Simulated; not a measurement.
SiH$_{2}$F$_{4}$: several calculations on one system

### Relaxation

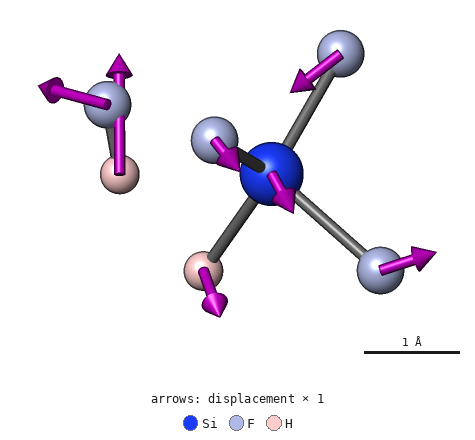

This is a relaxation of SiH$_{2}$F$_{4}$ (started from a transition state, displaced along its imaginary mode). The starting structure is drawn; purple arrows show the displacements, at their true length. The two geometries are superimposed by the best rigid fit.

A ball-and-stick model, seen at a tilt.

Method: RKS PBE0-D4/def2-TZVP. Settings: force threshold 0.005 eV/Å; at most 200 steps.

What did the optimiser do to the structure, and how much energy did it gain?

An H atom moves most after the best rigid fit: 1.34 Å. By element the largest moves are H 1.34 Å, F 1.00 Å, Si 0.54 Å. Among the contacts that change: F–Si 2.031 → 3.447 Å, H–Si 1.895 → 3.002 Å, F–H 0.781 → 0.924 Å, H–Si 1.539 → 1.459 Å. Among the angles between lasting bonds that change: F–Si–H 91.0° → 111.3°, F–Si–H 119.9° → 110.5°, F–Si–H 119.9° → 111.8°. Over 48 accepted moves (59 points after the start) the energy falls by 2.172 eV. Largest force component: 16 eV/Å at the start, 0.0013 eV/Å at the end. The line search rejected the trial steps at points 11, 13, 18, 23, 25, 31, 32, 35 and more of the run, counted from 0. The forces were under the threshold at step 45 (counted from 0), but the run went on from there. Cost: 3.1 min on 4 threads of Intel Xeon @ 2.50GHz, on a shared host.

### Relaxation

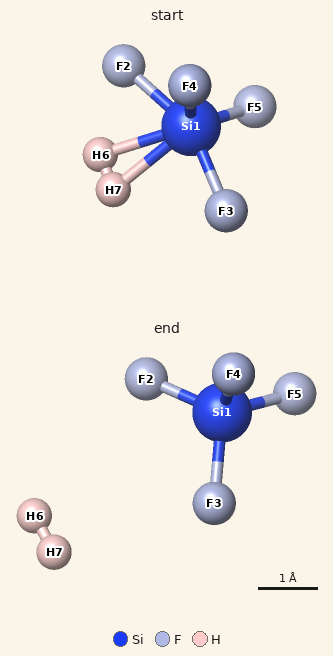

The structure of SiH$_{2}$F$_{4}$ (started from a transition state, displaced along its imaginary mode) before (top) and after (bottom) a relaxation, at one scale.

The picture is a ball-and-stick view, seen at a tilt.

Method: RKS PBE0-D4/def2-TZVP. (force threshold 0.005 eV/Å; at most 200 steps)

Summarise the run.

Answer. The energy falls by 52.7 kcal/mol in 14 accepted moves (15 points after the start). Largest force component: 5.5 eV/Å at the start, 0.00042 eV/Å at the end. The line search rejected the trial step at point 13 of the run, counted from 0. H6 moves most after the best rigid fit: 1.44 Å. Largest moves by element: H 1.44 Å, F 0.88 Å, Si 0.72 Å. Near-neighbour distances that change, for instance: Si1–H6 1.736 → 3.838 Å, Si1–H7 1.765 → 3.839 Å, Si1–F2 1.681 → 1.562 Å, H6–H7 0.663 → 0.746 Å. Bonds break, among them: Si1–H6 (1.74 → 3.84 Å), Si1–H7 (1.76 → 3.84 Å). Bond angles that change, for instance: F2–Si1–F3 155.3° → 109.7°, F2–Si1–F4 94.2° → 109.4°, F4–Si1–F5 121.7° → 109.5°.

### Reaction

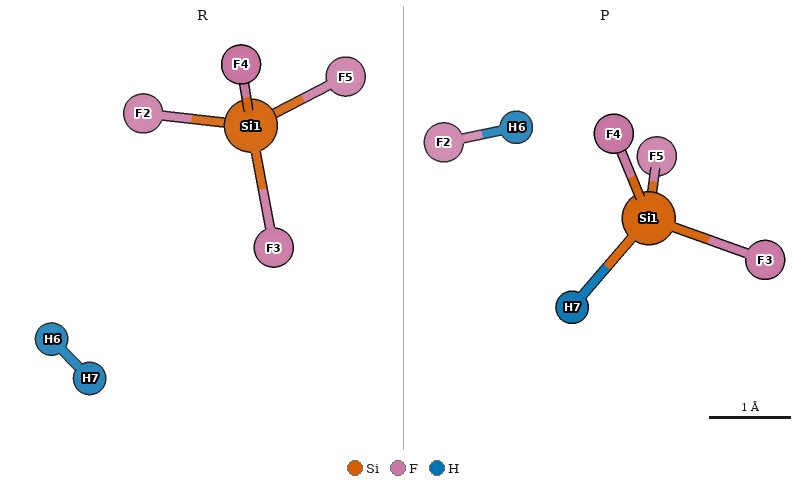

Reactant (R) and product (P) of one elementary step of SiH2F4. A ball-and-stick model, seen at a tilt.

Stationary points at PBE0-D4/def2-TZVP, single-point energies with CCSD(T)/CBS, BLYP-D4, B3LYP-D4, r2SCAN-D4 (def2-TZVPP where no basis is named). The energies are electronic, without zero-point or thermal terms, and both ends are the minima reached downhill from the saddle, with any fragments still in contact. CCSD(T)/CBS stands for a frozen-core estimate: MP2 correlation extrapolated from def2-TZVPP and def2-QZVPP, CCSD(T) minus MP2 from the smaller set.

R:
```xyz
7

Si   -0.7433    0.6035    0.5226
F     0.5357   -0.0123    1.1739
F    -0.7980    0.2233   -0.9911
F    -0.7021    2.1582    0.6664
F    -2.0122    0.0475    1.2439
H     2.0542   -1.5440   -0.9910
H     1.6658   -1.4761   -1.6246
```

P:
```xyz
7

Si   -0.5066    0.4233   -0.6312
F     1.8200   -1.0413    1.4481
F    -1.8509    0.4723   -1.4423
F    -0.2065    1.8582   -0.0701
F    -0.7482   -0.5333    0.6127
H     0.9021   -1.1033    1.5357
H     0.5902   -0.0760   -1.4530
```

Q: Predict the saddle point between them and the barrier.

A: Counted by bonded pieces, R holds H₂ + SiF₄ and P holds HF + SiHF₃. From R over the saddle to P, bonds form: Si1–H7 (3.84 → 1.65 → 1.46 Å), F2–H6 (3.06 → 1.17 → 0.92 Å). Bonds break: Si1–F2 (1.56 → 1.85 → 3.45 Å), H6–H7 (0.75 → 1.01 → 3.18 Å). The saddle has one imaginary mode, 1057i cm⁻¹. With CCSD(T)/CBS the barrier is 63.3 kcal/mol from R and 36.3 kcal/mol from P, and P lies 27.0 kcal/mol above R.

| level | barrier from R (kcal/mol) | barrier from P (kcal/mol) | P less R (kcal/mol) |
| --- | --- | --- | --- |
| CCSD(T)/CBS | 63.3 | 36.3 | 27.0 |
| BLYP-D4 | 58.7 | 33.0 | 25.7 |
| B3LYP-D4 | 61.4 | 35.2 | 26.2 |
| r2SCAN-D4 | 57.3 | 28.8 | 28.4 |

Against CCSD(T)/CBS, B3LYP-D4 comes closest on the barrier from R (−2.0 kcal/mol) and r2SCAN-D4 misses most (−6.1 kcal/mol).

Saddle geometry:

```xyz
7

Si   -0.3423    0.2080   -0.0157
F     1.0354   -0.3421    1.0975
F    -1.1553    0.3402   -1.3763
F    -0.0174    1.7103    0.3021
F    -1.3917   -0.5056    0.9079
H     1.1570   -0.7191   -0.0059
H     0.7144   -0.6916   -0.9096
```

The saddle point in the same view, with dashed sticks for the bonds that form or break:

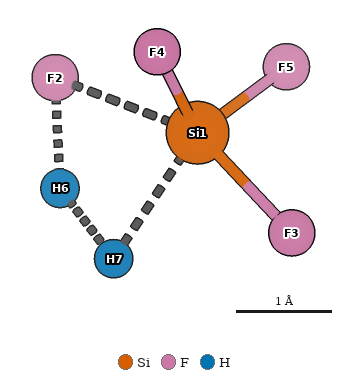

Limits of the set-up: the start holds two separate molecules, 3.1 Å apart at their closest, whose relative position is a soft coordinate.
